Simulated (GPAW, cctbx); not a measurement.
## How far are the atoms of (ZrN)1(NbC)1 from free atoms?

Question: by how much does bonding change the X-ray structure factors of (ZrN)1(NbC)1, how firmly does DFT give the change, and what does a routine refinement make of it?

The cell is a (ZrN)1(NbC)1 superlattice along [001] of the rock-salt type, started at the mean lattice constant and relaxed freely, with no substrate. All numbers below are calculated.

## Step 1: Find the equilibrium geometry

The density hangs on the geometry, so cell and atoms are relaxed first, with the symmetry held. The cutoff is set higher than for the density because stress converges slowly with plane waves.

Settings: GPAW 26.7.0, PBE, 900 eV, 7×7×5 k-points (along the axes of the calculation cell), Fermi–Dirac width 0.1 eV, BFGS to 0.03 eV/Å.

```text
cell
1.0
     3.217335854    0.000000000    0.000000000
     0.000000000    3.217335854    0.000000000
     0.000000000    0.000000000    4.550000000
Zr N Nb C
1 1 1 1
Direct
0.000000000 0.000000000 0.000000000
0.500000000 0.500000000 0.000000000
0.500000000 0.500000000 0.500000000
0.000000000 0.000000000 0.500000000
```

```console
$ OMP_NUM_THREADS=1 mpirun -n 4 gpaw python run.py > gpaw.log
```

```text
BFGS:    0      -39.897324        0.280038
BFGS:    1      -39.899287        0.231641
BFGS:    2      -39.903467        0.103376
BFGS:    3      -39.903624        0.090464
BFGS:    4      -39.904183        0.005510
cell  3.1974 3.1974 4.5672  90.00 90.00 90.00
volume 46.693 A^3, largest force 0.000 eV/A, largest stress 0.08 GPa
```

After 4 steps the volume has changed by -0.9 % and the energy by -0.007 eV; the largest stress left is 0.08 GPa. It took 42 s on 4 cores of Arm Neoverse V2 (shared host), peak memory 1 GiB.

Relaxed structure: P4/mmm (no. 123), a = 3.1974 Å, b = 3.1974 Å, c = 4.5672 Å, α = 90.00°, β = 90.00°, γ = 90.00°.

```
atom  mult.    x    y    z
 Nb1      1  1/2  1/2  1/2
 Zr1      1    0    0    0
  N1      1  1/2  1/2    0
  C1      1    0    0  1/2
```

## Step 2: The all-electron density

X-rays see the whole electron density, so the PAW density is rebuilt with its core regions. Subtracting spherical free atoms from the same code cancels the cores and leaves the deformation density Δρ, the part due to bonding.

Settings: PBE, 550 eV, 8×8×6 k-points (along the axes of the calculation cell), Fermi–Dirac width 0.1 eV; primitive cell of 4 atoms.

```console
$ OMP_NUM_THREADS=1 mpirun -n 4 gpaw python run.py > gpaw.log
```

```text
|iter:   1|       0s |  -45.884765 | +0.27 |       |
|iter:   2|       1s |  -43.868211 | -1.14 | -0.80 |
|iter:   3|       1s |  -39.633684 | -0.03 | -0.87 |
...
|iter:   9|       6s |  -39.559785c| -5.21 | -3.27 |
|iter:  10|       7s |  -39.559787c| -6.97 | -4.05c|
|iter:  11|       7s |  -39.559787c| -7.97c| -4.64c|
```

```text
grid (36, 36, 50)  electrons 94.000  moved by bonding 1.133 e
deformation density beyond 0.5 A of the nuclei: max 0.170, min -0.199 e/A^3
atom        x       y       z   Voronoi charge  moment
Nb1    0.5000  0.5000  0.5000      0.671       0.00
Zr2    0.0000  0.0000  0.0000      0.378       0.00
N 3    0.5000  0.5000  0.0000     -0.444       0.00
C 4    0.0000  0.0000  0.5000     -0.606       0.00
mean inner potential of superposed free atoms 27.846 V
total magnetic moment 0.000 muB
```

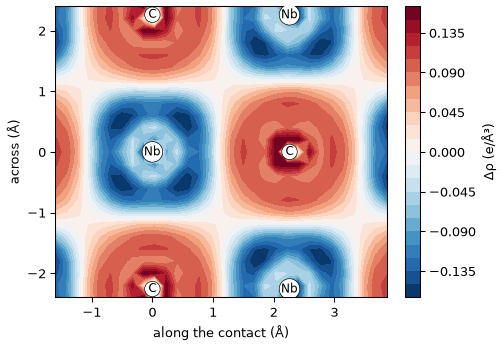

Deformation density in a plane through the shortest contact of the Nb atom at the origin; red gains electrons, blue loses them.

C gains most (-0.61 e) and Nb loses most (+0.67 e), which isn't the order of electronegativity: valence and coordination count too, and Voronoi cells cut space at the midplane whatever the atoms' sizes. Such charges fall far short of formal ones, since overlapping free atoms already put density on their neighbours. Along the shortest contact from the Nb atom at the map's origin, Nb–C at 2.26 Å, Δρ is +0.02 e/Å³ at the midpoint and highest, +0.11, 1.50 Å from Nb (points within 0.5 Å of a nucleus left out): little sits at the middle, as in a polar contact, whose build-up shifts to the more electronegative atom. At the midpoints of other shortest contacts it is +0.02 (Zr–N, 2.26 Å), -0.03 (Nb–N, 2.28 Å), +0.04 (Zr–C, 2.28 Å) and +0.01 (Nb–Nb, 3.20 Å) e/Å³. Point values carry grid noise of about 0.01 e/Å³. The run needed 11 iterations, 13 s.

## Step 3: From the density to structure factors

The Fourier components of Δρ, added to those of the free atoms, give the static X-ray structure factors; the Mott–Bethe relation turns them into the Fourier components V of the potential that fast electrons feel.

```text
static structure factors of the conventional cell: F in electrons, V (Mott-Bethe) in volts
   h  k  l      d  |F| table  |F| free   |F| DFT   change   |V| free  |V| DFT  change %
   0  0  1  4.5672     0.179     0.124     0.001   -0.123     0.254    0.001    -99.5
   1  0  0  3.1974     2.199     2.148     1.883   -0.264     0.148    0.117    -20.9
   1  0  1  2.6193    56.148    56.132    55.284   -0.847     7.993    8.564      7.1
   0  0  2  2.2836    69.465    69.397    69.645    0.248    12.594   12.467     -1.0
   1  1  0  2.2609    69.202    69.134    69.321    0.187    12.477   12.384     -0.8
   1  1  1  2.0262     0.129     0.111     0.261    0.149     0.045    0.105    134.1
   1  0  2  1.8583     1.503     1.491     1.520    0.028     0.173    0.163     -5.6
   1  1  2  1.6067    59.441    59.474    59.516    0.042     8.749    8.738     -0.1
   2  0  0  1.5987    59.292    59.327    59.312   -0.015     8.699    8.703      0.0
   0  0  3  1.5224     0.082     0.077     0.167    0.090     0.017    0.038        -
   2  0  1  1.5089     0.078     0.073     0.070   -0.003     0.016    0.016        -
   2  1  0  1.4299     1.102     1.102     1.120    0.018     0.180    0.177     -2.0
   1  0  3  1.3745    45.272    45.344    45.500    0.156     4.202    4.173     -0.7
   2  1  1  1.3646    45.122    45.195    45.395    0.200     4.169    4.132     -0.9
```

The largest X-ray change is -0.85 e on 101, 1.5 % of |F|. For electrons V goes as (Z − F)/g², and among components above 0.1 V the largest relative change is this: |V| of 001 moves by -99.5 % (0.25 to 0.00 V) against -99.2 % in |F|. These compare absolute values; so weak a component may also change sign. The tabulated Hartree–Fock atoms differ from the free DFT atoms by up to 0.07 e, so the choice of reference atom matters too.

## Step 4: Convergence

Cheaper settings are set against the first, tightest run to find what the result needs. Some rows differ from it in more than one setting, so each label gives them all, and single effects show between rows that share the rest.

| run | ΔF 101 (e) | ΔF 100 (e) | ΔF 002 (e) | q(C) (e) | moved (e) | time |
| --- | --- | --- | --- | --- | --- | --- |
| 550 eV 8×8×6 | -0.847 | -0.264 | +0.248 | -0.606 | 1.133 | 13 s |
| 250 eV 7×7×5 | -0.662 | -0.363 | +0.061 | -0.577 | 1.226 | 5.1 s |
| 350 eV 7×7×5 | -0.793 | -0.307 | +0.189 | -0.603 | 1.183 | 5.8 s |

No other run stays within 0.02 e of the base. The largest error, 0.187 e, comes with 250 eV 7×7×5. Times are from shared hosts.

## Step 5: Refining ordinary atoms against data with bonding

Routine crystallography fits spherical atoms. To see the bias, intensities are simulated from tabulated atoms plus the DFT change ΔF, so that bonding alone can misfit (2998 reflections of the full sphere, merged to the counts below, to 0.4 Å, 0.5 % proportional noise plus counting noise, assumed isotropic U as listed, Δρ smeared by the mean U) and refined with cctbx over different ranges.

| range | data | R1 | GooF | U Nb1 (true 0.0052) | U Zr1 (true 0.0053) | U N1 (true 0.0089) | U C1 (true 0.0091) | largest shift (Å) | Δρ max, min (e/Å³) |
| --- | --- | --- | --- | --- | --- | --- | --- | --- | --- |
| all data | 267 | 0.0039 | 1.30 | 0.0052 | 0.0053 | 0.0090 | 0.0092 | 0.0000 | 0.33, -0.42 |
| low resolution, d > 0.84 | 41 | 0.0041 | 2.46 | 0.0051 | 0.0052 | 0.0088 | 0.0087 | 0.0000 | 0.20, -0.15 |
| high order, d < 0.75 | 212 | 0.0041 | 0.99 | 0.0052 | 0.0053 | 0.0089 | 0.0092 | 0.0000 | 0.23, -0.39 |
| occupancies free, d > 0.7 | 65 | 0.0031 | 1.67 | 0.0051 | 0.0053 | 0.0106 | 0.0119 | 0.0000 | 0.13, -0.19 |

With all data GooF is 1.30, so the misfit of spherical atoms stands above the noise; the top residual peak lies 0.00 Å from C and 2.26 Å from Nb, on the atom. No U is off by more than 3 s.u. at low resolution. Symmetry fixes every coordinate, so the shifts are zero by construction. With Nb1 held at 1 and the scale free, the other occupancies refine to Zr1 1.002(0.003), N1 1.036(0.016) and C1 1.073(0.018), on sites that are all full: they absorb part of the misfit, and only ratios to the fixed site mean anything.

## Step 6: Answer

Bonding moves 1.13 e in the primitive cell of (ZrN)1(NbC)1 and changes the structure factors of the conventional cell in the table above by at most 0.85 e (101, 1.5 %), and among reflections above 2 % of the strongest by up to 12.3 % (100). The shortest bond, Nb–C, has Δρ = +0.02 e/Å³ at its midpoint, low for a shared bond; with the charge transfer this is a polar contact. No other run stays within 0.02 e of the base. The largest error, 0.187 e, comes with 250 eV 7×7×5. With all data GooF is 1.30, so the misfit of spherical atoms stands above the noise. Limits: static density, frozen cores, no spin–orbit coupling.

[Outputs are excerpts: Python notices, other lines and further rows are left out; steps that failed or that the build refused (PBEsol, TPSS) are not shown.]

[Logs are printed without paths, hosts, clocks, repeated set-up lines and the standing remarks that a program may print on its own settings, such as how far it seeks lower states.]
